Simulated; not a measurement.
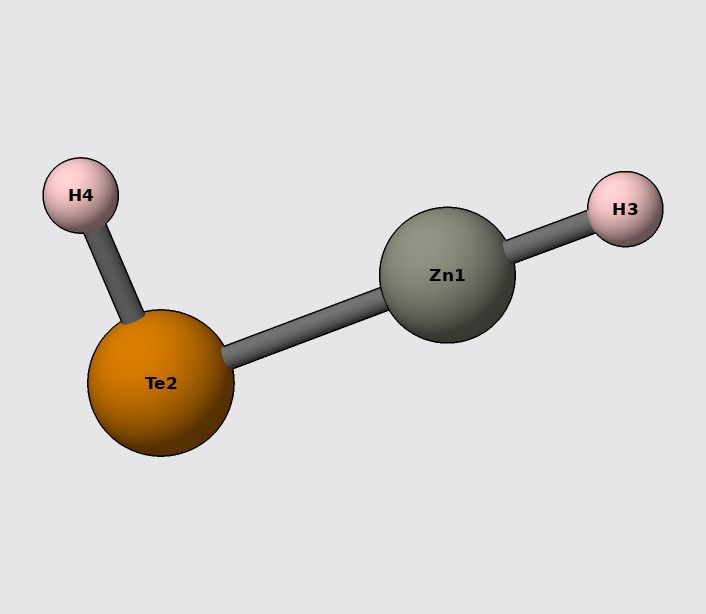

The questions are on Mulliken charges. The computed structure is the end point of a PBE0-D4/def2-TZVP optimisation. No frequency run is at hand to confirm it as a minimum. Properties computed with RKS PBE0-D4/def2-TZVP, core potentials on Te.

List the Mulliken charges.

| atom | value (e) |
| --- | --- |
| Zn1 | 0.20 |
| Te2 | −0.23 |
| H3 | −0.04 |
| H4 | 0.07 |

Mulliken values depend strongly on the basis set and can even reverse the polarity of a bond.

The PBE0-D4/def2-TZVP relaxation behind this (4 atoms in its input) took 20 s (wall time) on 2 threads of Intel Xeon 6975P-C. The host was shared with other jobs. The program was a development build.
